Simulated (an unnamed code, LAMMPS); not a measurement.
# Glassy 83GeO2-8Al2O3-8SrO (mol %) (111 atoms): a short ab initio trajectory, part 3 of 3

Aim: follow glassy 83GeO2-8Al2O3-8SrO (mol %) (111 atoms) for a short time with forces from DFT, then look at structure and electrons in the last frame.

unnamed code; Kohn-Sham DFT, PBE, PAW (set soft_2), plane waves.

The cell: 30 Ge, 6 Al, 3 Sr and 72 O. The quench rate of 10 K/ps is many orders above laboratory rates. The network of bonds at the start is that of the classical potential that made the cell. Only the Γ point is sampled, in a cell whose shortest periodic width is 12 Å.

So far, density (g/cm³): step 4 (local order late in the run) 3.73.

### Step 5. Single point at the last frame

The last frame is solved again with fuller output, to read the electronic structure of a thermally displaced geometry.

File input.yaml:

```yaml
crystal:
  lattice:
    - [11.8657, 0.0, 0.0]
    - [0.0, 11.8657, 0.0]
    - [0.0, 0.0, 11.8657]
  atoms:
    - { symbol: Ge, position: [0.90385, 0.95901, 0.808] }
    - { symbol: Ge, position: [0.45629, 0.48678, 0.20461] }
    - { symbol: Ge, position: [0.49507, 0.03667, 0.65601] }
    - { symbol: Ge, position: [0.19323, 0.68057, 0.86587] }
    - { symbol: Ge, position: [0.99352, 0.9874, 0.20475] }
    - { symbol: Ge, position: [0.65875, 0.37422, 0.811] }
    - { symbol: Ge, position: [0.91531, 0.3221, 0.61808] }
    - { symbol: Ge, position: [0.46763, 0.9954, 0.36162] }
    - { symbol: Ge, position: [0.34689, 0.29193, 0.74513] }
    - { symbol: Ge, position: [0.29447, 0.43992, 0.96493] }
    - { symbol: Ge, position: [0.58018, 0.20769, 0.9756] }
    - { symbol: Ge, position: [0.18097, 0.03517, 0.4291] }
    - { symbol: Ge, position: [0.10727, 0.74301, 0.13118] }
    - { symbol: Ge, position: [0.16618, 0.34413, 0.1761] }
    - { symbol: Ge, position: [0.93611, 0.57025, 0.48467] }
    - { symbol: Ge, position: [0.69116, 0.38871, 0.17114] }
    - { symbol: Ge, position: [0.31287, 0.12588, 0.08256] }
    - { symbol: Ge, position: [0.95097, 0.69899, 0.75086] }
    - { symbol: Ge, position: [0.53607, 0.38567, 0.57336] }
    - { symbol: Ge, position: [0.76101, 0.96723, 0.35189] }
    - { symbol: Ge, position: [0.91929, 0.54029, 0.10186] }
    - { symbol: Ge, position: [0.45174, 0.62441, 0.46437] }
    - { symbol: Ge, position: [0.18785, 0.48486, 0.40277] }
    - { symbol: Ge, position: [0.45945, 0.76407, 0.70926] }
    - { symbol: Ge, position: [0.68179, 0.96213, 0.99937] }
    - { symbol: Ge, position: [0.14953, 0.2683, 0.5572] }
    - { symbol: Ge, position: [0.71442, 0.71684, 0.38582] }
    - { symbol: Ge, position: [0.68209, 0.6457, 0.82605] }
    - { symbol: Ge, position: [0.0501, 0.14234, 0.96595] }
    - { symbol: Ge, position: [0.77278, 0.09947, 0.60485] }
    - { symbol: Al, position: [0.50306, 0.78229, 0.9759] }
    - { symbol: Al, position: [0.29886, 0.8942, 0.21821] }
    - { symbol: Al, position: [0.72116, 0.73146, 0.09528] }
    - { symbol: Al, position: [0.53811, 0.26444, 0.349] }
    - { symbol: Al, position: [0.50991, 0.74609, 0.23365] }
    - { symbol: Al, position: [0.91928, 0.37218, 0.88427] }
    - { symbol: Sr, position: [0.16422, 0.73116, 0.56221] }
    - { symbol: Sr, position: [0.88952, 0.2461, 0.32551] }
    - { symbol: Sr, position: [0.24477, 0.98788, 0.76447] }
    - { symbol: O, position: [0.4761, 0.13511, 0.29573] }
    - { symbol: O, position: [0.29411, 0.98091, 0.1093] }
    - { symbol: O, position: [0.56488, 0.25798, 0.83484] }
    - { symbol: O, position: [0.28321, 0.57892, 0.4552] }
    - { symbol: O, position: [0.43941, 0.87543, 0.28101] }
    - { symbol: O, position: [0.40636, 0.36641, 0.64318] }
    - { symbol: O, position: [0.69659, 0.88127, 0.12326] }
    - { symbol: O, position: [0.19821, 0.10107, 0.96894] }
    - { symbol: O, position: [0.24804, 0.21889, 0.18209] }
    - { symbol: O, position: [0.05768, 0.57709, 0.39829] }
    - { symbol: O, position: [0.64126, 0.70556, 0.96841] }
    - { symbol: O, position: [0.8003, 0.92786, 0.91015] }
    - { symbol: O, position: [0.43943, 0.00485, 0.51589] }
    - { symbol: O, position: [0.19398, 0.79072, 0.24078] }
    - { symbol: O, position: [0.96722, 0.65281, 0.60919] }
    - { symbol: O, position: [0.57731, 0.71142, 0.4422] }
    - { symbol: O, position: [0.81371, 0.83593, 0.40746] }
    - { symbol: O, position: [0.94973, 0.39388, 0.73069] }
    - { symbol: O, position: [0.55433, 0.26756, 0.49748] }
    - { symbol: O, position: [0.64677, 0.51227, 0.88555] }
    - { symbol: O, position: [0.76538, 0.08427, 0.4512] }
    - { symbol: O, position: [0.82216, 0.44487, 0.17567] }
    - { symbol: O, position: [0.34231, 0.33029, 0.88691] }
    - { symbol: O, position: [0.05566, 0.04553, 0.33276] }
    - { symbol: O, position: [0.61347, 0.9628, 0.34813] }
    - { symbol: O, position: [0.01376, 0.27298, 0.91524] }
    - { symbol: O, position: [0.66474, 0.10652, 0.02615] }
    - { symbol: O, position: [0.44447, 0.16406, 0.02028] }
    - { symbol: O, position: [0.3941, 0.69816, 0.59314] }
    - { symbol: O, position: [0.99032, 0.84721, 0.75624] }
    - { symbol: O, position: [0.66508, 0.72165, 0.24437] }
    - { symbol: O, position: [0.1728, 0.3976, 0.50727] }
    - { symbol: O, position: [0.05435, 0.60026, 0.15893] }
    - { symbol: O, position: [0.17551, 0.96354, 0.54934] }
    - { symbol: O, position: [0.99873, 0.10627, 0.10964] }
    - { symbol: O, position: [0.41944, 0.1469, 0.72105] }
    - { symbol: O, position: [0.94018, 0.47986, 0.96985] }
    - { symbol: O, position: [0.22006, 0.17517, 0.45873] }
    - { symbol: O, position: [0.8443, 0.01681, 0.24084] }
    [... 27 atom lines left out ...]
    - { symbol: O, position: [0.44811, 0.36222, 0.28983] }
    - { symbol: O, position: [0.18339, 0.74153, 0.99915] }
    - { symbol: O, position: [0.78847, 0.24693, 0.59631] }
    - { symbol: O, position: [0.60968, 0.51427, 0.20531] }
    - { symbol: O, position: [0.78934, 0.32091, 0.85521] }
    - { symbol: O, position: [0.46564, 0.91252, 0.72583] }
kpoints:
  mp_grid: { grid: [1, 1, 1] }
hamiltonian:
  xc: pbe
scf:
  occupations: { method: fixed }
output:
  forces: true
  stress: true
  populations: true
  dos:
    method: { smearing: { sigma: 0.08 } }
    de: 0.1
    projected: { site_lists: { Al: [Al], Ge: [Ge], O: [O], Sr: [Sr] } }
  eigenvalues: true
  write_density: true
  write_potential: true
  volumetric_format: npy
```

Run with:

```
$ dft run input.yaml --threads 4 --pin off --max-ram 8192MiB --backend cpu --events-out ev --progress --plain --runs-dir out
```

Numbers of over 12 decimals in the logs are rounded to 6 here.

Log:

```text
[...]
Crystal: 111 atoms, lattice volume = 1670.629 Å³
Basis set: ecut = 420 eV, 32675 PW (Γ), exchange–correlation on 160×160×160 points (8 copies of the dense FFT grid, shifted against one another)
Bands: 561, of which v1, the nominal top of the filled ones, is band 450 counted from 1 (449 counted from 0)
Symmetry: 1 space group operations
[...]
k-points: 1
[...]
SCF iter   1: F=—  HF=-183571.570447 eV  |F-HF|=—  |Δ(HF+E_count)|=         —  Δρ=2.66e-3  dr2=1.27e-1  ethr=1.77e-3  ⟨swp⟩=5.0  Hψ=2025  notcnv=0  defer=109
[...]
SCF iter  10: F=-183571.576398 eV  HF=-183571.576398 eV  |F-HF|=1.66e-8  |Δ(HF+E_count)|=   8.23e-8  Δρ=1.15e-6  dr2=2.09e-8  ethr=1.11e-11  ⟨swp⟩=18.0  Hψ=5007  notcnv=0
SCF 1 converged in 10 iterations: F = -183571.576398 eV  dr2 = 2.09e-8
[...]
SCF converged after 10 iterations
Free energy (F): -183571.576398 eV
[...]
Internal energy: -183571.576398 eV  (E = F + TS)
E sigma→0 (E₀):  -183571.576398 eV
Fermi energy:    4.535482 eV
[...]
--- Forces (eV/Å), atoms counted from 1 ---
  atom   1  Ge     1.52819894     1.80209718    -0.60759456
  atom   2  Ge     1.04162644    -1.38737722     2.13852397
  atom   3  Ge     0.03200738     1.43379156    -3.44433873
  atom   4  Ge    -0.06556485    -0.07597288    -0.67861977
  atom   5  Ge    -0.47069164     3.35890191     1.34388960
  atom   6  Ge     1.34748033     0.81678672     1.73154027
  atom   7  Ge    -0.52769192    -0.33327457    -2.93259118
  atom   8  Ge    -0.18560803     4.20197216     1.42718749
  atom   9  Ge    -0.43546275    -3.21818495    -0.13011252
  atom  10  Ge     0.29364346     1.76634406     1.89920197
  atom  11  Ge    -1.92205260     1.09790872     1.10340328
  atom  12  Ge     0.49972681     1.01091222    -2.38497129
  atom  13  Ge    -0.16494809    -1.23104955     0.28210415
  atom  14  Ge    -1.87288027    -0.81634399     1.39408752
[...]
atom 110  O     -2.42109448    -0.60414042    -0.32253882
  atom 111  O     -1.13475493    -0.52972446     0.39661895
  max |Σ_I F_I| component: 4.46e-5 eV/Å
--- Stress (GPa, compression-positive) ---
       -0.145781      -0.329380      -0.017941
       -0.329383       1.383573      -1.178927
       -0.017939      -1.178926      -0.991183
  P = ⅓ Tr σ = 0.0822 GPa (0.822 kbar)
--- Band table (eV) ---
[...]
--- Löwdin populations: 111 sites ---
  site symbol       q [e]
     0     Ge     12.4942
     1     Ge     12.4729
     2     Ge     12.4424
[...]
110      O      6.7515
  spilling = 0.005788 (of n_electrons = 900.000000)
```

It took 53 s on 4 threads of Arm Neoverse V1, shared host; peak memory 2.6 GiB; 3.4 min of CPU time.

The run gave:

* free energy: -183571.5764 eV
* free energy per atom: -1653.7980 eV/atom
* SCF cycles: 10
* pressure: 0.0822 GPa
* r.m.s. force component: 1.16 eV/Å
* longest force: 4.442 eV/Å
* Fermi energy: 4.535 eV
* gap (highest filled to lowest empty level): 1.063 eV
* spilling of the projection: 0.005788

Length of the force by element:

```csv
element,coordination,atoms,mean length of the force (eV/Å),spread,least,most
Al,all,6,2.01,0.619,0.982,3.04
Ge,all,30,2.40,1.00,0.686,4.44
O,all,72,1.58,0.704,0.223,3.31
Sr,all,3,0.814,0.282,0.466,1.16
```

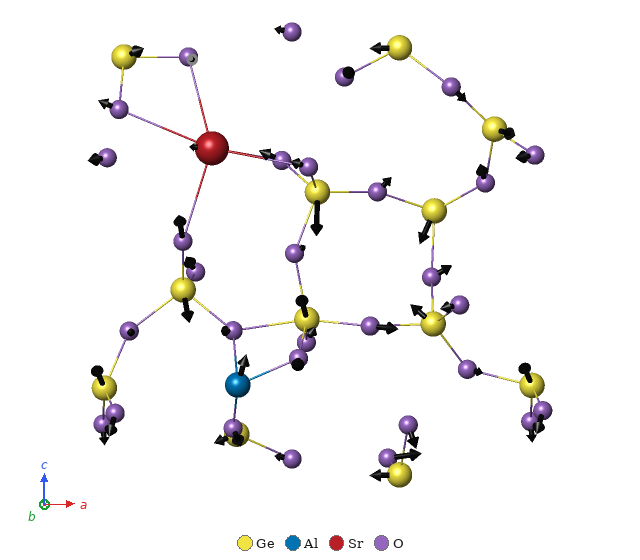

Forces as arrows; the longest in the cell is 4.44 eV/Å. Drawn is a slice 4 Å thick, seen along the normal of the ac plane. Bonds to atoms that aren't drawn are left out.

Löwdin charges by element (they lack the spilled electrons, 0.047 e an atom on average):

```csv
element,coordination,atoms,mean charge (e),spread,least,most
Al,all,6,1.33,0.0219,1.31,1.38
Ge,all,30,1.56,0.0353,1.51,1.65
O,all,72,-0.764,0.0535,-0.968,-0.687
Sr,all,3,1.81,0.0084,1.80,1.82
```

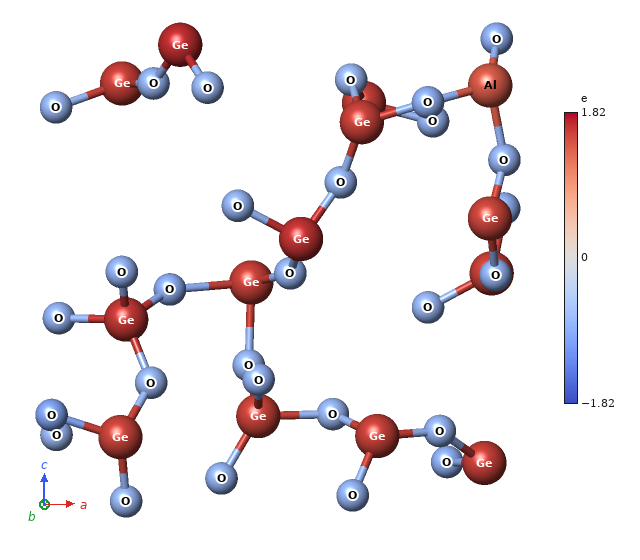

Atoms coloured by Löwdin charge. Drawn is a slice 4 Å thick, seen along the normal of the ac plane. Bonds to atoms that aren't drawn are left out.

Density of states as counts of states in windows of 1 eV (from the Fermi level), total and the larger projections:

```csv
from (eV),to (eV),total,O p,Ge p,Ge s
-14,-11,0.0,0.0,0.0,0.0
-11,-10,7.5,4.2,0.2,2.6
-10,-9,13.8,7.8,0.6,4.3
-9,-8,17.5,10.2,1.2,4.5
-8,-7,15.6,9.8,1.6,2.8
-7,-6,26.8,19.2,4.8,1.1
-6,-5,40.9,30.5,7.4,0.6
-5,-4,45.0,35.2,5.7,0.7
-4,-3,72.5,62.9,4.6,0.5
-3,-2,93.7,87.6,2.2,0.3
-2,-1,78.6,75.2,1.0,0.2
-1,0,18.9,18.1,0.3,0.0
0,1,1.4,1.2,0.0,0.1
1,2,3.4,0.9,0.3,1.4
2,3,11.1,3.2,1.2,4.5
3,4,14.4,4.1,2.0,5.4
4,5,19.3,4.9,4.2,5.8
```

The curve was stored every 0.10 eV, coarse against its broadening of 0.08 eV, so these counts are rough.

With fixed occupations the program's Fermi level is the highest filled level; weight inside the gap is the broadening of levels at its edges.

Between -26 and -14 eV lie 462 more states.

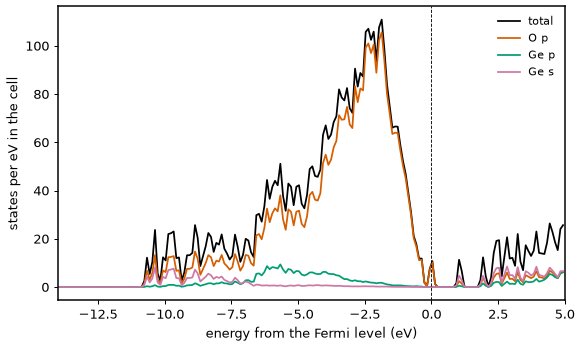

Total and projected density of states, with the broadening of the input.

The levels nearest the highest filled one (over half full), pooled over k-points and spins:

```csv
level less the highest filled one (eV),occupation
-0.799,2
-0.749,2
-0.649,2
-0.548,2
-0.389,2
0,2
1.06,0
1.94,0
2.33,0
2.47,0
2.53,0
2.78,0
```

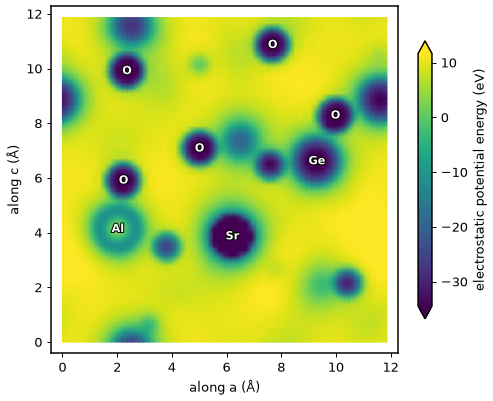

Electrostatic potential energy in the ac plane at fractional y = 0.258, with atoms of Ge and Al and Sr and O within 0.2 Å of it. With pseudopotentials it is smooth inside the atoms' cores, unlike the true potential. The map starts off the cell's origin, so that atoms lie inside it.

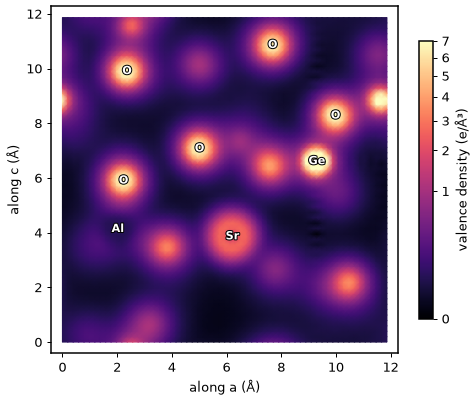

Valence density in the ac plane at fractional y = 0.258, with atoms of Ge and Al and Sr and O within 0.2 Å of it. It is the smooth field of the valence electrons, not physical close to the nuclei. The map starts off the cell's origin, so that atoms lie inside it. The colour scale is stretched toward low values.

Mean Löwdin charges: Al +1.33, Ge +1.56, O -0.76, Sr +1.81 e (they miss 0.58 % of the electrons, so they add up to more than the cell's charge). The largest share in the top eV of filled states is O p (97 % of the projected weight), and in the lowest eV of empty states Ge s (41 % of the projected weight).

The surroundings of Ge8, which bears the longest force, nearest first, numbered as they follow in the input and with coordinates relative to it.

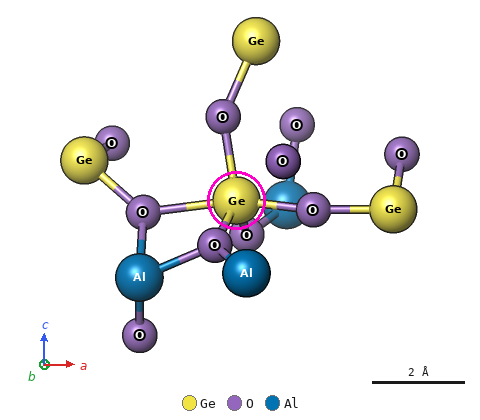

The atoms of the table, within 3.8 Å (arrows a, b, c point along x, y, z); some may hide others; the central atom is ringed.

```csv
atom,x,y,z,distance (Å),bonds,Löwdin charge (e),Fx,Fy,Fz (eV/Å)
Ge8,0.00,0.00,0.00,0.00,5,1.56,-0.19,4.20,1.43
O44,-0.33,-1.42,-0.96,1.75,3,-0.78,-0.25,-2.67,-0.43
O64,1.73,-0.39,-0.16,1.78,2,-0.76,1.94,-1.14,-0.13
O40,0.10,1.66,-0.78,1.84,2,-0.79,0.48,-0.59,0.99
O52,-0.33,0.11,1.83,1.86,2,-0.76,0.45,-0.14,0.33
O80,-2.05,0.05,-0.30,2.07,3,-0.76,-0.75,-0.83,0.05
Al32,-2.00,-1.20,-1.70,2.89,4,1.33,0.52,-0.50,2.04
Al34,0.84,3.19,-0.15,3.30,4,1.33,0.71,-1.46,-1.06
Al35,0.50,-2.96,-1.52,3.36,4,1.32,-0.71,0.65,0.19
Ge20,3.48,-0.33,-0.12,3.50,4,1.54,-1.41,0.61,1.20
Ge12,-3.40,0.47,0.80,3.53,4,1.52,0.50,1.01,-2.38
Ge3,0.33,0.49,3.49,3.54,4,1.56,0.03,1.43,-3.44
O41,-2.06,-0.17,-2.99,3.64,2,-0.80,0.63,1.40,-1.40
O55,1.30,-3.37,0.96,3.74,2,-0.74,-0.18,1.04,0.58
O58,1.03,3.23,1.61,3.75,2,-0.79,0.42,-0.89,-0.93
O77,-2.94,2.13,1.15,3.81,2,-0.73,-0.53,1.55,0.91
O60,3.53,1.05,1.06,3.84,3,-0.77,1.30,-0.31,0.78
```

The column of bonds counts only the pairs O-Ge within 2.27 Å, O-Al within 2.33 Å, O-Sr within 3.27 Å; other neighbours, such as metal atoms beside each other in a compound, aren't counted, and periodic images can show an atom twice.

### Step 6. What came out

```
mean temperature, second half                                : 717.8 K
temperature swing, second half                               : 38.42 K
slope of the conserved energy against time, by least squares : -0.1498 meV/atom/ps
free energy per atom                                         : -1653.7980 eV/atom
pressure                                                     : 0.0822 GPa
r.m.s. force component                                       : 1.16 eV/Å
gap (highest filled to lowest empty level)             : 1.063 eV
wall time of the 2 DFT runs                                  : 28 min
```

Over the second half of 91 fs the temperature averages 718 K with swings of 38 K r.m.s. The conserved energy stays within 0.12 meV/atom, peak to peak. The mean temperature of 718 K lies well off the 600 K of the input, so the thermostat hasn't yet brought the run to equilibrium. The run spans 0.09 ps, too short for its means to be equilibrium values. 89 % of the oxygens bridge two formers (Ge and Al) and 4 % are non-bridging; 7 % join three. Between filled and empty levels lie 1.06 eV (at Γ alone); a semilocal functional tends to put such gaps too low. In a disordered cell it changes from sample to sample, and tail or defect levels can set it.

What to keep in mind: The pressure of a single frame lacks the kinetic term, about 0.66 GPa here.

[Logs are printed without paths, hosts, clocks, repeated set-up lines and the standing remarks that a program may print on its own settings, such as how far it seeks lower states.]

[Hosts, paths, dates, database ids (printed as entryN), source tags and the programs' standing remarks are cut or masked in the printed files.]
